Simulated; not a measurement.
# Fe(100) / 2 layers LiF / Fe(100): current against voltage, part 3 of 3

Wanted: I(V), the biased transmission and the potential profile of Fe(100) / 2 layers LiF / Fe(100).

unnamed code; plane-wave DFT, PBE+D3(BJ), PAW files, collinear spin; relaxation of a short slab with its lowest layers held; PAW set soft_1 (the session's first sound run).

So far. Step 2 (Relaxing the junction's middle): One spacing between layers goes from 2.90 Å at the start to 2.24 Å. The largest force component on a free atom ends at 0.012 eV/Å, under the tolerance of 0.03, after 31 steps. Step 3 (Current against voltage): The biased cycles converged, and the potential of a lead differs from one period to the next by at most 46 meV, within some hundredths of an eV as wanted.

**5. The sweep with antiparallel moments**

The upper electrode's moments are turned round and all else is kept, so that majority electrons of one side must enter minority states of the other.

s

This step: plane-wave DFT, PBE, PAW files, collinear spin; density and current solved under bias between two reservoirs (Landauer), middle relaxed in a short slab, bulk layers laid on; PAW set soft_1.

File input.yaml:

```yaml
crystal:
  lattice:
    - [2.8665, 0.0, 0.0]
    - [0.0, 2.8665, 0.0]
    - [0.0, 0.0, 61.9573066642]
  atoms:
    - { symbol: Fe, position: [0.5, 0.5, 0.1129810248], spin: 3.0 }
    - { symbol: Fe, position: [0.0, 0.0, 0.1361138896], spin: 3.0 }
    - { symbol: Fe, position: [0.5, 0.5, 0.1592467544], spin: 3.0 }
    - { symbol: Fe, position: [0.0, 0.0, 0.1823796193], spin: 3.0 }
    - { symbol: Fe, position: [0.5, 0.5, 0.2055124841], spin: 3.0 }
    - { symbol: Fe, position: [0.0, 0.0, 0.2286453489], spin: 3.0 }
    - { symbol: Fe, position: [0.5, 0.5, 0.2517782137], spin: 3.0 }
    - { symbol: Fe, position: [0.0, 0.0, 0.2749110786], spin: 3.0 }
    - { symbol: Fe, position: [0.5, 0.5, 0.2980439434], spin: 3.0 }
    - { symbol: Fe, position: [0.0, 0.0, 0.3211768082], spin: 3.0 }
    - { symbol: Fe, position: [0.5, 0.5, 0.344309673], spin: 3.0 }
    - { symbol: Fe, position: [0.0, 0.0, 0.3674425379], spin: 3.0 }
    - { symbol: Fe, position: [0.5, 0.5, 0.3905754027], spin: 3.0 }
    - { symbol: Fe, position: [0.0, 0.0, 0.4137082675], spin: 3.0 }
    - { symbol: Fe, position: [0.5, 0.5, 0.4378886816], spin: 3.0 }
    - { symbol: Fe, position: [0.0, 0.0, 0.4591140928], spin: 3.0 }
    - { symbol: F, position: [0.0, 0.0, 0.4963060853] }
    - { symbol: Li, position: [0.5, 0.5, 0.4952544573] }
    - { symbol: F, position: [0.5, 0.5, 0.5278972661] }
    - { symbol: Li, position: [0.0, 0.0, 0.5288827712] }
    - { symbol: Fe, position: [0.5, 0.5, 0.5650102478], spin: -3.0 }
    - { symbol: Fe, position: [0.0, 0.0, 0.5862917325], spin: -3.0 }
    - { symbol: Fe, position: [0.5, 0.5, 0.6094245973], spin: -3.0 }
    - { symbol: Fe, position: [0.0, 0.0, 0.6325574621], spin: -3.0 }
    - { symbol: Fe, position: [0.5, 0.5, 0.655690327], spin: -3.0 }
    - { symbol: Fe, position: [0.0, 0.0, 0.6788231918], spin: -3.0 }
    - { symbol: Fe, position: [0.5, 0.5, 0.7019560566], spin: -3.0 }
    - { symbol: Fe, position: [0.0, 0.0, 0.7250889214], spin: -3.0 }
    - { symbol: Fe, position: [0.5, 0.5, 0.7482217863], spin: -3.0 }
    - { symbol: Fe, position: [0.0, 0.0, 0.7713546511], spin: -3.0 }
    - { symbol: Fe, position: [0.5, 0.5, 0.7944875159], spin: -3.0 }
    - { symbol: Fe, position: [0.0, 0.0, 0.8176203807], spin: -3.0 }
    - { symbol: Fe, position: [0.5, 0.5, 0.8407532456], spin: -3.0 }
    - { symbol: Fe, position: [0.0, 0.0, 0.8638861104], spin: -3.0 }
    - { symbol: Fe, position: [0.5, 0.5, 0.8870189752], spin: -3.0 }
magnetization:
  spin_polarized: true
kpoints:
  mp_grid: { grid: [7, 7, 1] }
hamiltonian:
  xc: pbe
  pseudopotentials: { kind: paw, paw: { folder: soft_1 } }
scf:
  occupations: { method: fermi_dirac, width: 0.1 }
  max_iter: 80
output:
  current_voltage:
    leads: [[5, 7], [28, 30]]
    bias: [0.25, 0.5, 1.0]
    kmesh: [18, 18]
    de: 0.036
    electrode_ends: [15, 20]
  write_potential: true
  write_density: true
  volumetric_format: npy
```

Command:

```bash
$ dft run input.yaml --threads 4 --pin off --max-ram 15360MiB --backend cpu --events-out ev --progress --plain --runs-dir out
```

Numbers of over 12 decimals in the logs are rounded to 6 here.

Output:

```text
[...]
Crystal: 35 atoms, lattice volume = 509.092 Å³
Basis set: ecut = 420 eV, 9955 PW (Γ)
Bands: 366, of which v1, the nominal top of the filled ones, is band 258 counted from 1 (257 counted from 0)
Symmetry: 8 space group operations
[...]
k-points: 10 of 49
[...]
Starting moments: Σ|m| = 93 μB on 31 of 35 sites
[...]
SCF iter   1: F=—  HF=-140922.686321 eV  |F-HF|=—  |Δ(HF+E_count)|=         —  Δρ=6.93e-2 (↑6.93e-2 ↓6.84e-2)  dr2=1.11e2  dr2_m=1.21e1  M=2.329 μB ∫|m|=74.027 μB  β_m=0.30  ethr=3.10e-3  ⟨swp⟩=6.2  Hψ=29714  notcnv=0  defer=669
[...]
SCF iter  17: F=-140922.475101 eV  HF=-140922.475101 eV  |F-HF|=1.02e-8  |Δ(HF+E_count)|=   2.94e-9  Δρ=3.70e-7 (↑3.69e-7 ↓3.70e-7)  dr2=1.26e-8  dr2_m=2.98e-10  M=2.350 μB ∫|m|=77.169 μB  ethr=1.94e-11  ⟨swp⟩=12.2  Hψ=35436  notcnv=0
SCF 1 converged in 17 iterations: F = -140922.475101 eV  dr2 = 1.26e-8
[...]
bias +0 V, iteration  1: dr2 2.75e-1 eV, mean Fermi level 12.3231 eV
bias +0 V, iteration  2: dr2 1.46e-1 eV, mean Fermi level 12.3255 eV
bias +0 V, iteration  3: dr2 3.29e-3 eV, mean Fermi level 12.3216 eV
bias +0 V, iteration  4: dr2 5.80e-4 eV, mean Fermi level 12.3260 eV
bias +0 V, iteration  5: dr2 1.04e-3 eV, mean Fermi level 12.3251 eV
bias +0 V, iteration  6: dr2 6.85e-4 eV, mean Fermi level 12.3259 eV
bias +0 V, iteration  7: dr2 4.18e-4 eV, mean Fermi level 12.3247 eV
bias +0 V, iteration  8: dr2 6.85e-5 eV, mean Fermi level 12.3262 eV
bias +0 V, iteration  9: dr2 1.37e-4 eV, mean Fermi level 12.3258 eV
bias +0 V, iteration 10: dr2 5.49e-5 eV, mean Fermi level 12.3258 eV
bias +0 V, iteration 11: dr2 1.72e-5 eV, mean Fermi level 12.3258 eV
bias +0 V, iteration 12: dr2 4.10e-6 eV, mean Fermi level 12.3258 eV
bias +0 V, iteration 13: dr2 4.07e-7 eV, mean Fermi level 12.3257 eV
bias +0 V, iteration 14: dr2 5.75e-7 eV, mean Fermi level 12.3258 eV
bias +0 V, iteration 15: dr2 8.47e-7 eV, mean Fermi level 12.3257 eV
bias +0 V, iteration 16: dr2 1.52e-7 eV, mean Fermi level 12.3257 eV
bias +0 V, iteration 17: dr2 6.36e-8 eV, mean Fermi level 12.3258 eV
bias +0.25 V, iteration  1: dr2 3.32e2 eV, mean Fermi level 12.3278 eV
bias +0.25 V, iteration  2: dr2 5.93e1 eV, mean Fermi level 12.3196 eV
bias +0.25 V, iteration  3: dr2 2.67e-1 eV, mean Fermi level 12.3219 eV
bias +0.25 V, iteration  4: dr2 6.61e-1 eV, mean Fermi level 12.3262 eV
bias +0.25 V, iteration  5: dr2 2.37e-1 eV, mean Fermi level 12.3145 eV
bias +0.25 V, iteration  6: dr2 1.48e-1 eV, mean Fermi level 12.3263 eV
bias +0.25 V, iteration  7: dr2 3.05e-1 eV, mean Fermi level 12.3164 eV
bias +0.25 V, iteration  8: dr2 9.28e-2 eV, mean Fermi level 12.3220 eV
bias +0.25 V, iteration  9: dr2 1.05e-2 eV, mean Fermi level 12.3222 eV
bias +0.25 V, iteration 10: dr2 3.94e-3 eV, mean Fermi level 12.3235 eV
bias +0.25 V, iteration 11: dr2 6.21e-4 eV, mean Fermi level 12.3229 eV
bias +0.25 V, iteration 12: dr2 1.37e-3 eV, mean Fermi level 12.3230 eV
bias +0.25 V, iteration 13: dr2 8.87e-4 eV, mean Fermi level 12.3224 eV
bias +0.25 V, iteration 14: dr2 1.64e-3 eV, mean Fermi level 12.3232 eV
bias +0.25 V, iteration 15: dr2 3.29e-4 eV, mean Fermi level 12.3230 eV
bias +0.25 V, iteration 16: dr2 6.32e-4 eV, mean Fermi level 12.3229 eV
bias +0.25 V, iteration 17: dr2 7.19e-4 eV, mean Fermi level 12.3229 eV
bias +0.25 V, iteration 18: dr2 4.19e-5 eV, mean Fermi level 12.3230 eV
bias +0.25 V, iteration 19: dr2 1.41e-5 eV, mean Fermi level 12.3230 eV
bias +0.25 V, iteration 20: dr2 2.10e-6 eV, mean Fermi level 12.3230 eV
bias +0.25 V, iteration 21: dr2 5.93e-7 eV, mean Fermi level 12.3230 eV
bias +0.25 V, iteration 22: dr2 2.72e-7 eV, mean Fermi level 12.3230 eV
bias +0.25 V, iteration 23: dr2 2.23e-7 eV, mean Fermi level 12.3230 eV
[...]
bias +0.5 V, iteration  8: dr2 2.33e-7 eV, mean Fermi level 12.3200 eV
bias +0.5 V, iteration  9: dr2 2.70e-8 eV, mean Fermi level 12.3200 eV
bias +1 V, iteration  1: dr2 3.95e-5 eV, mean Fermi level 12.3141 eV
bias +1 V, iteration  2: dr2 9.22e-6 eV, mean Fermi level 12.3139 eV
bias +1 V, iteration  3: dr2 2.37e-5 eV, mean Fermi level 12.3138 eV
bias +1 V, iteration  4: dr2 4.99e-6 eV, mean Fermi level 12.3137 eV
bias +1 V, iteration  5: dr2 6.91e-6 eV, mean Fermi level 12.3136 eV
bias +1 V, iteration  6: dr2 8.25e-7 eV, mean Fermi level 12.3136 eV
bias +1 V, iteration  7: dr2 4.20e-7 eV, mean Fermi level 12.3136 eV
bias +1 V, iteration  8: dr2 2.04e-7 eV, mean Fermi level 12.3136 eV
bias +1 V, iteration  9: dr2 1.84e-7 eV, mean Fermi level 12.3136 eV
bias +1 V, iteration 10: dr2 3.80e-8 eV, mean Fermi level 12.3136 eV
transmission: 396 of 3960 steps passed
transmission: 792 of 3960 steps passed
[...]
transmission: 4400 of 4400 steps passed
[...]
SCF converged after 17 iterations
Magnetization: 2.3501 μB (259.1750 up, 256.8250 down)
Absolute magnetization: 77.1721 μB (∫|ρ↑−ρ↓|, with the PAW one-centre terms)
[...]
Per-site moments (μB) at R_I (Å): [(2.983634, 1.024016), (2.415114, 1.024016), (2.413820, 1.024016), (2.291736, 1.024016), (2.298299, 1.024016), (2.274318, 1.024016), (2.280353, 1.024016), (2.269295, 1.024016), (2.275279, 1.024016), (2.273908, 1.024016), (2.277882, 1.024016), (2.294514, 1.024016), (2.299501, 1.024016), (2.490109, 1.024016), (2.363053, 0.996665), (2.843411, 0.950530), (0.024424, 0.832575), (-0.0026893 [...]
Free energy (F): -140922.475101 eV
[...]
Internal energy: -140921.394656 eV  (E = F + TS)
E sigma→0 (E₀):  -140921.934879 eV
Entropy (-TS):   -1.080444 eV (-30.870 meV/atom)
Fermi energy:    12.319527 eV
[...]
--- Band table (eV; the first three rows and the last of 20) ---
  k-point 0 ↑: bands = [... 254 lower, 12.1945, 12.1945, 12.2441, 12.2779, 12.2980, 12.3130, 12.3130, 12.3450, ... 104 higher]
  k-point 1 ↑: bands = [... 254 lower, 12.1624, 12.1816, 12.2294, 12.2957, 12.2985, 12.3248, 12.3994, 12.4024, ... 104 higher]
  k-point 2 ↑: bands = [... 254 lower, 12.0903, 12.1263, 12.2122, 12.2506, 12.2712, 12.2948, 12.3004, 12.4181, ... 104 higher]
  k-point 9 ↓: bands = [... 254 lower, 12.3517, 12.3938, 13.2289, 13.3384, 13.3910, 13.4730, 13.4917, 13.7386, ... 104 higher]
--- Current–voltage curve ---
[...]
electrodes : end at 28.45 and 35.01 Å
  density    : 388 bands, filled at a thermal energy of 1.000e-1 eV; current at 300 K
[...]
At 0 V the conductance is 2.2766e-7 S, 2.7707e12 S/m².
```

Run time: 81 min. Hardware: 4 threads of Arm Neoverse V1, shared host; peak memory 6 GiB.

This step gave:

| Quantity | Value |
| --- | --- |
| free energy | -140922.4751 eV |
| energy at zero smearing | -140921.9349 eV |
| total moment | 2.350 μB |
| conductance at 0 V | 2.77e12 S/m² |
| conductance at 0 V per cell | 0.002938 G₀ |
| current at 0.25 V | 3.74e-8 A |
| voltage drop at 0.25 V | 0.2496 V |
| current at 0.5 V | 6.79e-8 A |
| voltage drop at 0.5 V | 0.4991 V |
| current at 1 V | 1.69e-7 A |
| voltage drop at 1 V | 0.9981 V |
| I/V at the lowest positive bias, per cell | 0.001932 G₀ |

Cell area 8.217 Å². Table of current through one cell by bias:

| bias (V) | I (nA) | current ampere up (nA) | current_ampere down (nA) |
| --- | --- | --- | --- |
| 0.000 | 0 | 0 | 0 |
| 0.250 | 37.4 | 20.1 | 17.3 |
| 0.500 | 67.9 | 27.2 | 40.7 |
| 1.000 | 169 | 45.2 | 124 |

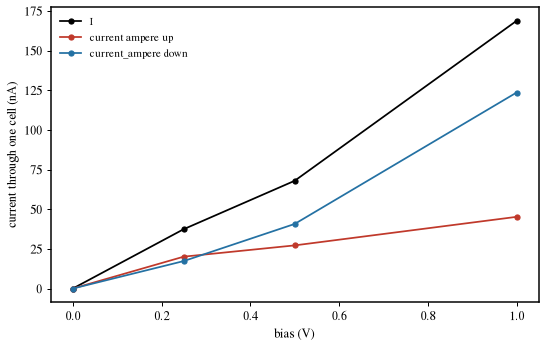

Current through one cell, plotted against bias.

Curves for up to five of the biases; the window between the two Fermi levels is ±V/2. The transmission per spin, zone mean, spin up by energy, zero at the mean Fermi level; read off at these points:

| energy (eV) | 0 V | 0.25 V | 0.5 V | 1 V |
| --- | --- | --- | --- | --- |
| -0.60 | - | - | - | 0.00512 |
| -0.58 | - | - | - | 0.00662 |
| -0.43 | - | - | 0.00152 | 0.00807 |
| -0.40 | - | - | 0.00147 | 0.00510 |
| -0.25 | 0.00214 | 9.5e-4 | 0.00385 | 3.2e-4 |
| -0.20 | 0.00191 | 0.00149 | 0.00280 | 3.6e-4 |
| -0.07 | 0.00152 | 0.0111 | 4.8e-4 | 4.5e-4 |
| 0.00 | 0.00307 | 0.00585 | 2.5e-4 | 7.2e-4 |
| 0.07 | 0.00374 | 2.8e-4 | 2.8e-4 | 5.0e-4 |
| 0.20 | 4.8e-4 | 2.6e-4 | 3.8e-4 | 1.0e-3 |
| 0.40 | - | - | 6.6e-4 | 0.00128 |
| 0.60 | - | - | - | 0.00227 |

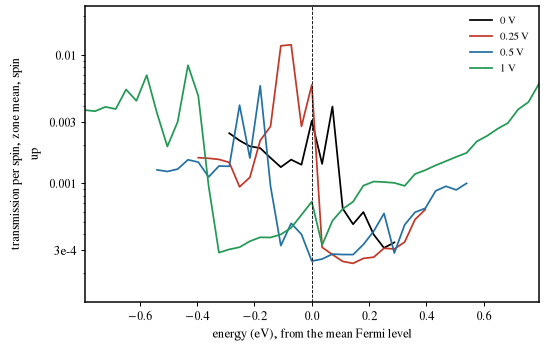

Transmission per spin, zone mean, spin up against energy.

Curves for up to five of the biases; the window between the two Fermi levels is ±V/2. Table of transmission per spin, zone mean, spin down by energy, zero at the mean Fermi level; read off at these points:

| energy (eV) | 0 V | 0.25 V | 0.5 V | 1 V |
| --- | --- | --- | --- | --- |
| -0.70 | - | - | - | 0.00207 |
| -0.60 | - | - | - | 0.00206 |
| -0.50 | - | - | 0.00483 | 0.00201 |
| -0.40 | - | - | 0.00646 | 0.00190 |
| -0.30 | - | 0.00281 | 0.00358 | 0.00407 |
| -0.20 | 0.00194 | 0.00193 | 0.00245 | 0.00585 |
| -0.14 | 0.00181 | 0.00157 | 0.00197 | 0.00672 |
| -0.10 | 0.00129 | 0.00159 | 0.00205 | 0.00507 |
| 0.00 | 0.00353 | 0.00131 | 0.00178 | 0.00436 |
| 0.07 | 0.00888 | 0.00155 | 0.00183 | 0.00267 |
| 0.10 | 0.00288 | 0.00214 | 0.00181 | 0.00255 |
| 0.14 | 0.00323 | 0.00352 | 0.00150 | 0.00258 |
| 0.20 | 4.3e-4 | 0.00431 | 0.00165 | 0.00204 |
| 0.22 | 4.0e-4 | 0.00635 | 0.00190 | 0.00203 |
| 0.30 | - | 4.4e-4 | 0.00245 | 0.00210 |
| 0.32 | - | 4.3e-4 | 0.00376 | 0.00206 |
| 0.40 | - | - | 5.3e-4 | 0.00153 |
| 0.50 | - | - | 3.5e-4 | 0.00369 |
| 0.58 | - | - | - | 0.00408 |
| 0.60 | - | - | - | 0.00173 |
| 0.70 | - | - | - | 3.2e-4 |

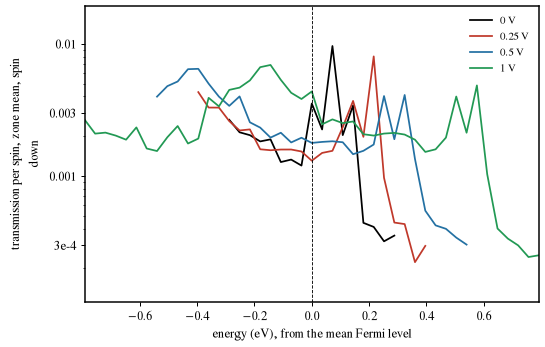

Transmission per spin, zone mean, spin down against energy.

Table of open channels of the leads at 0 V, zone mean by energy, zero at the Fermi level:

| energy (eV) | channels left up | channels_left down | channels right up | channels_right down |
| --- | --- | --- | --- | --- |
| -0.288 | 2.19 | 1.19 | 1.23 | 2.19 |
| -0.252 | 2.20 | 1.13 | 1.14 | 2.20 |
| -0.216 | 2.17 | 1.12 | 1.10 | 2.17 |
| -0.180 | 2.20 | 1.04 | 1.06 | 2.20 |
| -0.144 | 2.18 | 1.03 | 1.03 | 2.18 |
| -0.108 | 2.10 | 0.994 | 0.981 | 2.10 |
| -0.072 | 2.07 | 0.969 | 0.981 | 2.06 |
| -0.036 | 2.07 | 0.858 | 0.870 | 2.06 |
| 0.000 | 1.93 | 0.883 | 0.870 | 1.93 |
| 0.036 | 1.91 | 0.870 | 0.870 | 1.91 |
| 0.072 | 1.76 | 0.815 | 0.815 | 1.76 |
| 0.108 | 1.54 | 0.796 | 0.821 | 1.54 |
| 0.144 | 1.44 | 0.846 | 0.821 | 1.44 |
| 0.180 | 1.23 | 0.883 | 0.883 | 1.23 |
| 0.216 | 1.21 | 0.907 | 0.907 | 1.21 |
| 0.252 | 1.13 | 0.858 | 0.858 | 1.13 |
| 0.288 | 1.10 | 0.895 | 0.895 | 1.10 |

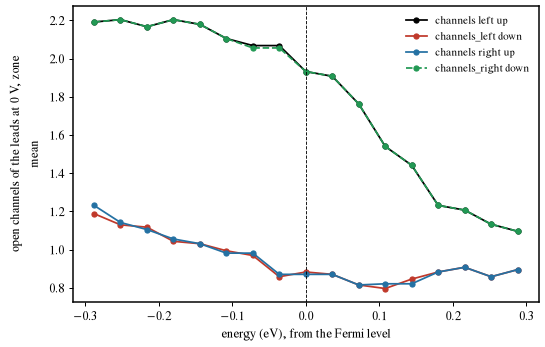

Open channels of the leads at 0 V, zone mean, plotted against energy.

The Hartree potential energy less that at 0 V, planar mean by z:

| z (Å) | 0.25 V (eV) | 0.5 V (eV) | 1 V (eV) |
| --- | --- | --- | --- |
| 0 | -0.00407 | -0.00717 | -0.0117 |
| 5 | 0.112 | 0.224 | 0.449 |
| 10 | 0.122 | 0.244 | 0.488 |
| 15 | 0.122 | 0.244 | 0.487 |
| 20 | 0.122 | 0.244 | 0.487 |
| 25 | 0.122 | 0.243 | 0.486 |
| 30 | 0.0842 | 0.168 | 0.337 |
| 35 | -0.129 | -0.258 | -0.516 |
| 40 | -0.128 | -0.256 | -0.512 |
| 45 | -0.128 | -0.256 | -0.511 |
| 50 | -0.128 | -0.256 | -0.512 |
| 55 | -0.128 | -0.256 | -0.513 |
| 60 | -0.0508 | -0.101 | -0.198 |

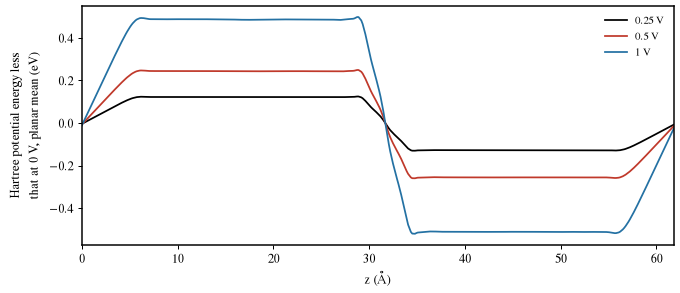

Hartree potential energy less that at 0 V, planar mean against z.

The conductance at 0 V is 2.8e12 S/m², 55 % under the 6.2e12 S/m² of the last finished run.

**6. Differences of the sweep**

This step: plane-wave DFT, PBE, PAW files, collinear spin; density and current solved under bias between two reservoirs (Landauer), differences of the sweep; PAW set soft_1.

Table of dI/dV by differences by bias:

| bias (V) | dI/dV by differences (G0 a cell) |
| --- | --- |
| 0.125 | 0.00193 |
| 0.375 | 0.00157 |
| 0.750 | 0.00260 |

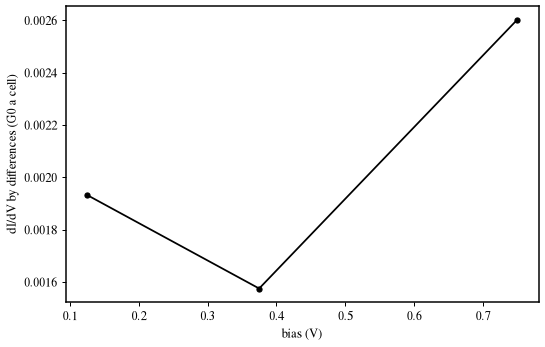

dI/dV by differences, plotted against bias.

**7. Magnetoresistance at zero bias**

 

This step: plane-wave DFT, PBE, PAW files, collinear spin; density and current solved under bias between two reservoirs (Landauer), middle relaxed in a short slab, bulk layers laid on; (parallel - antiparallel) / antiparallel; PAW set soft_1.

This step gave:

| Property | Result |
| --- | --- |
| parallel | 6.23e12 |
| antiparallel | 2.77e12 |
| tunnel magnetoresistance | 124.7 % |

The parallel state passes 2.25 times what the antiparallel one does.

**8. Magnetoresistance at 0.5 V**

Numbers from this step:

```yaml
parallel: 9.44e-8
antiparallel: 6.79e-8
tunnel_magnetoresistance: 38.95 %
```

The parallel state passes 1.39 times what the antiparallel one does.

**9. Magnetoresistance at 1 V**

Numbers from this step:

- parallel: 2.00e-7
- antiparallel: 1.69e-7
- tunnel magnetoresistance: 18.38 %

The parallel state passes 1.18 times what the antiparallel one does.

**10. Results**

| Property | Result |
| --- | --- |
| conductance at 0 V, parallel moments | 6.2e12 S/m² |
| current density at 0.25 V, parallel moments | 4.97e11 A/m² |
| current density at 0.5 V, parallel moments | 1.15e12 A/m² |
| current density at 1 V, parallel moments | 2.43e12 A/m² |
| voltage drop at 1 V, parallel moments | 0.998 V |
| tunnel magnetoresistance (at zero bias) | 125 % |
| tunnel magnetoresistance (of the current at 0.5 V) | 39.0 % |
| tunnel magnetoresistance (of the current at 1 V) | 18.4 % |

With parallel moments the junction passes 2.4e12 A/m² at 1 V and has a conductance of 6.2e12 S/m² at 0 V; the magnetoresistance at zero bias is 125 %. With 0.0066 G0 per surface cell the junction is in the tunnelling regime. 99.8 % of the bias falls between the cuts in the two leads at 1 V, the rest at the reservoirs. I/V changes by a factor of 1.2 from 0.25 to 1 V: the curve is superlinear. The conductance at 0 V is 3.1 times I/V at 0.25 V: the 0 V transmission averaged over ±0.125 eV is 0.0064; the step from there to 0.0021 is the change of the transmission under bias. On every other k-point the current of the parallel run differs by up to 20 % (at 0.5 V), so the mesh isn't converged. On every other k-point the current of the antiparallel run differs by up to 8.4 % (at 0.5 V), a sign, though no proof, that the mesh serves. There the estimate for unresolved edges and levels reaches 0.24 times the current. The magnetoresistance goes from 125 % at zero bias to 18 % at the largest bias. Spin flips, magnons and disorder, which lower it in experiments, are absent. A semilocal functional makes the barrier's gap too small, which is expected to leave the current too high. One magnetic start was tried for each arrangement, and the two spins conduct in parallel without mixing. The LiF is strained by 0.69 % in plane.

[Logs are printed without paths, hosts, clocks, repeated set-up lines and the standing remarks that a program may print on its own settings, such as how far it seeks lower states.]

[Hosts, paths, dates, database ids (printed as entryN), source tags and the programs' standing remarks are cut or masked in the printed files.]
